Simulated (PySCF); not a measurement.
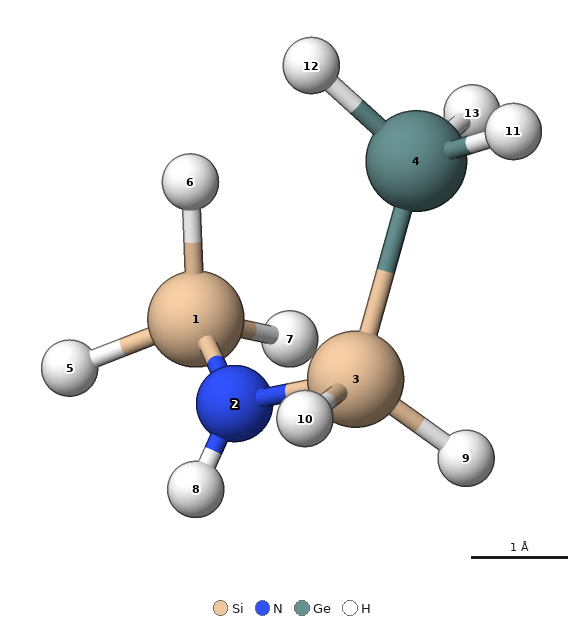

Figure 1. The structure as given in the input (ball-and-stick view, seen at a tilt; atoms are numbered from 1 in the order of the input). Sticks mark near contacts. Bond lengths as drawn: Ge–H 1.46 to 1.52 Å, Ge–Si 2.36 Å, H–N 0.99 Å, H–Si 1.45 to 1.49 Å and N–Si 1.70 to 1.72 Å.

**Geometry relaxation of GeSi2NH9**

The run: geometry relaxation of GeSi2NH9. Method and program: PBE0-D3(BJ)/def2-SVP geometry optimisation, gas phase (PySCF 2.14.0).

**The program's output**
```
step   0  E = -2715.11704436  max force = 0.027400
step   1  E = -2715.12545376  max force = 0.010018
step   2  E = -2715.12616340  max force = 0.001879
step   3  E = -2715.12619999  max force = 0.000828
step   4  E = -2715.12622814  max force = 0.000406
step   5  E = -2715.12624950  max force = 0.000481
step   6  E = -2715.12627372  max force = 0.000478
step   7  E = -2715.12629952  max force = 0.000462
step   8  E = -2715.12632338  max force = 0.000342
step   9  E = -2715.12634007  max force = 0.000304
step  10  E = -2715.12635675  max force = 0.000346
step  11  E = -2715.12638142  max force = 0.000347
step  12  E = -2715.12640294  max force = 0.000308
step  13  E = -2715.12641086  max force = 0.000169
optimisation converged
```

**Trajectory as extended XYZ (Å, eV, eV/Å), 8 of the 14 frames kept, from step=0 to step=13**
```
13
Properties=species:S:1:pos:R:3:forces:R:3 step=0 energy=-73882.09798
Si   -1.8148    0.8052   -0.3085   -0.4625   0.2562  -0.1403
N    -1.1545   -0.7282    0.0341    0.8087   0.4372  -0.0021
Si    0.4376   -1.3203   -0.2101    0.2726   0.1934   0.7934
Ge    1.9823    0.4665   -0.2136   -0.7915   0.4698  -0.0197
H    -3.1400    0.8278    0.3448   -0.3033   0.1833   0.1079
H    -0.9278    1.8421    0.2312    0.2576   0.4162   0.1387
H    -1.9898    1.0228   -1.7595   -0.0829   0.2331  -0.3724
H    -1.8110   -1.4437    0.2015   -1.1180  -1.0981   0.3144
H     0.5481   -2.0632   -1.4457    0.2395  -0.5269  -0.9146
H     0.7211   -2.2573    0.9073    0.2412  -0.1672   0.1123
H     3.3748    0.0256   -0.3252    1.4090  -0.7233  -0.2031
H     1.9933    1.3427    1.0149   -0.2459   0.1861   0.6421
H     1.7865    1.4632   -1.3427   -0.2244   0.1401  -0.4566
13
Properties=species:S:1:pos:R:3:forces:R:3 step=2 energy=-73882.34612
Si   -1.7101    1.1155   -0.0827   -0.0483   0.0387   0.0054
N    -1.0659   -0.4605    0.2818   -0.0363  -0.0417  -0.0005
Si    0.5637   -1.0391    0.0554    0.0494  -0.0724  -0.0362
Ge    2.0905    0.7900    0.0354    0.0966   0.0144   0.0184
H    -3.0352    1.2435    0.5941   -0.0012   0.0044   0.0094
H    -0.7706    2.1585    0.4293    0.0024  -0.0129  -0.0030
H    -1.9101    1.3753   -1.5446   -0.0024  -0.0083  -0.0033
H    -1.7616   -1.1817    0.4642    0.0337   0.0471  -0.0152
H     0.7430   -1.8018   -1.2266   -0.0025   0.0257   0.0100
H     0.9288   -1.9865    1.1551   -0.0077   0.0154   0.0270
H     3.5302    0.2473   -0.1100   -0.0719  -0.0018  -0.0039
H     2.0180    1.6100    1.3368   -0.0075  -0.0077   0.0035
H     1.8187    1.7387   -1.1474   -0.0042  -0.0008  -0.0117
13
Properties=species:S:1:pos:R:3:forces:R:3 step=4 energy=-73882.34789
Si   -1.7296    1.1201   -0.0862    0.0082  -0.0068   0.0054
N    -1.0626   -0.4497    0.2692   -0.0010   0.0015  -0.0194
Si    0.5681   -1.0332    0.0501   -0.0016   0.0115   0.0199
Ge    2.1106    0.7842    0.0416   -0.0203   0.0092   0.0011
H    -3.0420    1.2364    0.6175    0.0023   0.0071   0.0030
H    -0.7879    2.1700    0.4060    0.0053   0.0012  -0.0054
H    -1.9600    1.3718   -1.5451   -0.0082   0.0013   0.0009
H    -1.7540   -1.1717    0.4565   -0.0078  -0.0125  -0.0004
H     0.7512   -1.7948   -1.2298    0.0024  -0.0016  -0.0059
H     0.9175   -1.9751    1.1602   -0.0010   0.0025   0.0011
H     3.5353    0.2165   -0.0993    0.0209  -0.0133  -0.0047
H     2.0378    1.6007    1.3446   -0.0003  -0.0007   0.0021
H     1.8549    1.7340   -1.1445    0.0012   0.0007   0.0023
13
Properties=species:S:1:pos:R:3:forces:R:3 step=6 energy=-73882.34913
Si   -1.7285    1.1253   -0.0998   -0.0125  -0.0057   0.0128
N    -1.0731   -0.4497    0.2533   -0.0048   0.0199  -0.0147
Si    0.5600   -1.0303    0.0441   -0.0091   0.0027   0.0246
Ge    2.1140    0.7774    0.0596    0.0043  -0.0134  -0.0140
H    -3.0015    1.2872    0.6652    0.0022   0.0067   0.0021
H    -0.7396    2.1616    0.3246   -0.0009  -0.0074  -0.0031
H    -2.0291    1.3572   -1.5493   -0.0021  -0.0043   0.0021
H    -1.7655   -1.1685    0.4528    0.0182   0.0100  -0.0151
H     0.7549   -1.7854   -1.2384    0.0013  -0.0064   0.0088
H     0.8974   -1.9724    1.1579    0.0037  -0.0106  -0.0120
H     3.5321    0.1855   -0.0832   -0.0197   0.0196   0.0085
H     2.0420    1.5790    1.3728    0.0094  -0.0052  -0.0112
H     1.8762    1.7421   -1.1187    0.0099  -0.0057   0.0114
13
Properties=species:S:1:pos:R:3:forces:R:3 step=7 energy=-73882.34983
Si   -1.7340    1.1330   -0.1086   -0.0108   0.0032   0.0106
N    -1.0792   -0.4433    0.2368   -0.0047   0.0145  -0.0037
Si    0.5541   -1.0276    0.0400   -0.0058   0.0042   0.0160
Ge    2.1223    0.7672    0.0725    0.0106  -0.0197  -0.0143
H    -2.9727    1.3227    0.7049    0.0012   0.0040   0.0016
H    -0.7149    2.1605    0.2623   -0.0018  -0.0066  -0.0010
H    -2.0925    1.3512   -1.5470    0.0000  -0.0063   0.0015
H    -1.7709   -1.1612    0.4423    0.0177   0.0106  -0.0190
H     0.7578   -1.7819   -1.2418   -0.0019  -0.0068   0.0102
H     0.8773   -1.9728    1.1554    0.0040  -0.0120  -0.0115
H     3.5343    0.1582   -0.0647   -0.0236   0.0238   0.0115
H     2.0518    1.5615    1.3900    0.0080  -0.0030  -0.0095
H     1.9060    1.7417   -1.1013    0.0071  -0.0060   0.0075
13
Properties=species:S:1:pos:R:3:forces:R:3 step=9 energy=-73882.35093
Si   -1.7399    1.1511   -0.1156    0.0033   0.0078   0.0006
N    -1.0861   -0.4291    0.2086    0.0031  -0.0029   0.0156
Si    0.5444   -1.0274    0.0358    0.0043  -0.0005  -0.0039
Ge    2.1345    0.7460    0.0875    0.0049  -0.0010   0.0021
H    -2.9289    1.3744    0.7615    0.0009   0.0005   0.0009
H    -0.6837    2.1625    0.1869    0.0005   0.0008  -0.0004
H    -2.1756    1.3561   -1.5343   -0.0010  -0.0014  -0.0003
H    -1.7792   -1.1467    0.4090   -0.0064  -0.0037  -0.0145
H     0.7586   -1.7872   -1.2408   -0.0062  -0.0007  -0.0004
H     0.8417   -1.9804    1.1519    0.0019   0.0006   0.0013
H     3.5406    0.1228   -0.0241    0.0019  -0.0003   0.0038
H     2.0589    1.5431    1.4026   -0.0043   0.0031   0.0010
H     1.9540    1.7239   -1.0883   -0.0031  -0.0022  -0.0056
13
Properties=species:S:1:pos:R:3:forces:R:3 step=11 energy=-73882.35206
Si   -1.7287    1.1759   -0.1149    0.0080  -0.0046  -0.0005
N    -1.0949   -0.4186    0.1767    0.0057  -0.0067   0.0136
Si    0.5313   -1.0359    0.0342    0.0045  -0.0072  -0.0073
Ge    2.1369    0.7222    0.0992   -0.0044   0.0169   0.0095
H    -2.8687    1.4351    0.8164    0.0000   0.0009  -0.0002
H    -0.6323    2.1573    0.1358    0.0012   0.0051  -0.0018
H    -2.2283    1.3867   -1.5114   -0.0012   0.0030  -0.0007
H    -1.7985   -1.1340    0.3456   -0.0163  -0.0082  -0.0076
H     0.7538   -1.8064   -1.2344   -0.0049   0.0044  -0.0068
H     0.8009   -1.9910    1.1559    0.0031   0.0103   0.0085
H     3.5427    0.0941    0.0393    0.0152  -0.0178  -0.0030
H     2.0322    1.5444    1.3967   -0.0087   0.0037   0.0033
H     1.9928    1.6793   -1.0983   -0.0022   0.0002  -0.0069
13
Properties=species:S:1:pos:R:3:forces:R:3 step=13 energy=-73882.35286
Si   -1.7103    1.2100   -0.1157    0.0017  -0.0032   0.0059
N    -1.1118   -0.4059    0.1266   -0.0010  -0.0059  -0.0087
Si    0.5096   -1.0454    0.0312   -0.0037  -0.0023   0.0020
Ge    2.1399    0.6888    0.1205   -0.0065   0.0071  -0.0007
H    -2.7613    1.5281    0.8994    0.0011   0.0034  -0.0001
H    -0.5572    2.1441    0.0416   -0.0016   0.0043  -0.0005
H    -2.3137    1.4328   -1.4685    0.0012  -0.0042  -0.0007
H    -1.8319   -1.1157    0.2451   -0.0018   0.0005   0.0006
H     0.7459   -1.8295   -1.2263   -0.0008   0.0004  -0.0007
H     0.7422   -1.9934    1.1676    0.0056   0.0050   0.0029
H     3.5360    0.0348    0.1399    0.0025  -0.0069  -0.0011
H     1.9902    1.5486    1.3892    0.0000   0.0002  -0.0004
H     2.0618    1.6118   -1.1098    0.0033   0.0015   0.0014
```

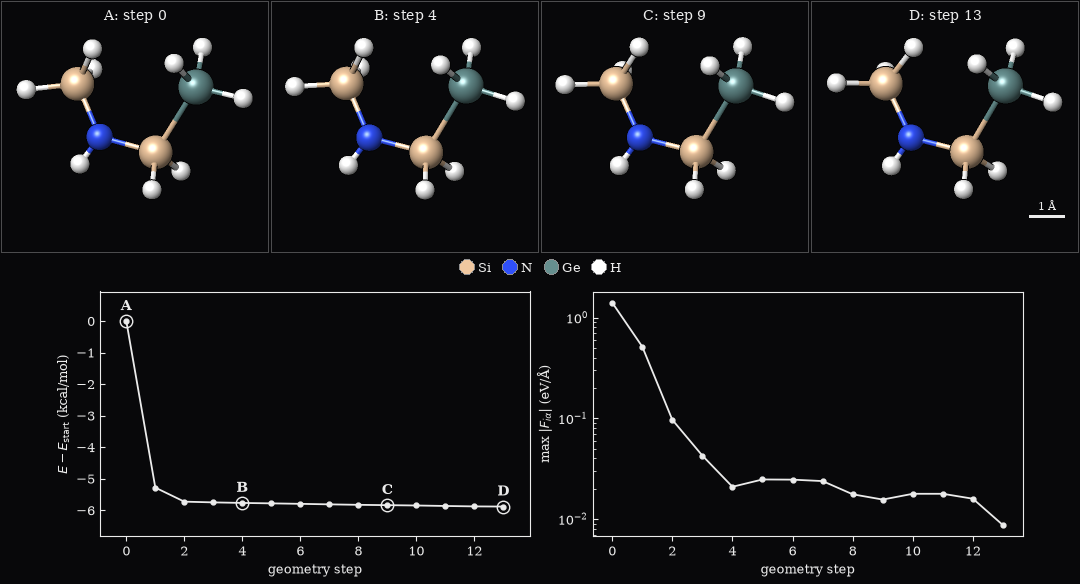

Figure 2. Frames of the relaxation (ball-and-stick view, seen at a tilt) above the curves, on which the letters mark them (steps are counted from 0).

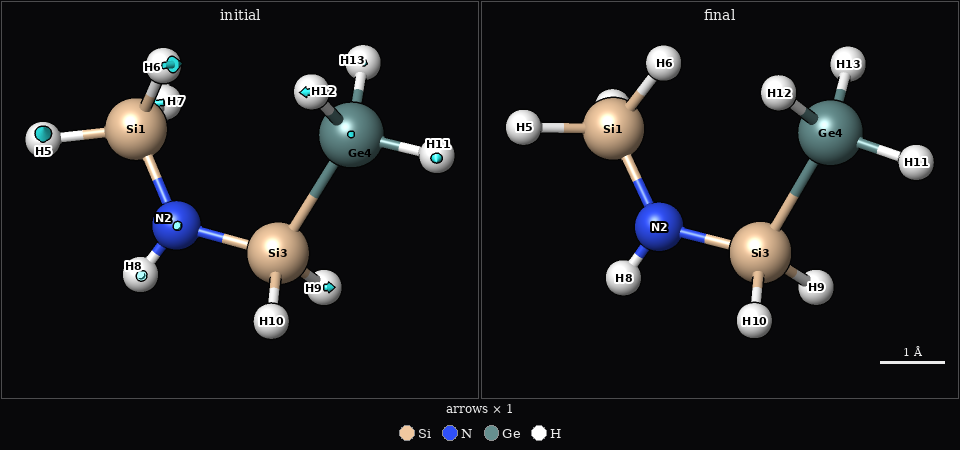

Figure 3. Before (left) and after (right) the relaxation, at one scale (ball-and-stick view, seen at a tilt). The teal arrows give the displacements, at true length. The atom that moves furthest after the best rigid fit is H7 (0.52 Å). By element the largest moves are H 0.52 Å, N 0.14 Å, Ge 0.09 Å, Si 0.06 Å. Among the contacts that change: Ge4–H11 1.465 → 1.542 Å, Si3–H9 1.446 → 1.501 Å, Si1–N2 1.704 → 1.740 Å, N2–H8 0.985 → 1.018 Å. Among the angles that change: H12–Ge4–H13 103.0° → 108.6°, Si3–Ge4–H11 113.2° → 108.1°, H11–Ge4–H12 103.3° → 108.3°. Over 13 geometry steps the energy falls by 5.88 kcal/mol. The largest force component goes from 1.4 to 0.0087 eV/Å. (Atoms are counted from 1 in the order of the input.)

The run was set up as follows.

**Input file**
```
{"job": {"xc": "PBE0", "basis": "def2-SVP", "d3": "d3bj", "grid": 1, "shake": 0.01, "kind": "geom"}, "charge": 0, "multiplicity": 1}
Si    -1.814810     0.805190    -0.308540
N     -1.154470    -0.728240     0.034150
Si     0.437650    -1.320340    -0.210140
Ge     1.982260     0.466480    -0.213580
H     -3.140030     0.827760     0.344750
H     -0.927780     1.842130     0.231160
H     -1.989840     1.022780    -1.759480
H     -1.810980    -1.443690     0.201490
H      0.548120    -2.063170    -1.445660
H      0.721120    -2.257320     0.907300
H      3.374840     0.025590    -0.325170
H      1.993270     1.342690     1.014880
H      1.786480     1.463250    -1.342720
```

The first line tells a small driver script what to run in PySCF; the rest is the geometry in Å.

Run as:
```bash
OMP_NUM_THREADS=1 python <driver script> task.json out
```

**Key numbers**

| quantity | value |
| --- | --- |
| outcome | converged |
| total energy | −2715.126411 hartree |
| dipole moment | 1.10 D |
| point group | C1 |
| hardware | 1 CPU thread, shared host |
| wall time | 93 s |
| peak memory | 0.51 GiB |

Hardware used: one thread of Arm Neoverse V1. The machine was shared with other jobs.
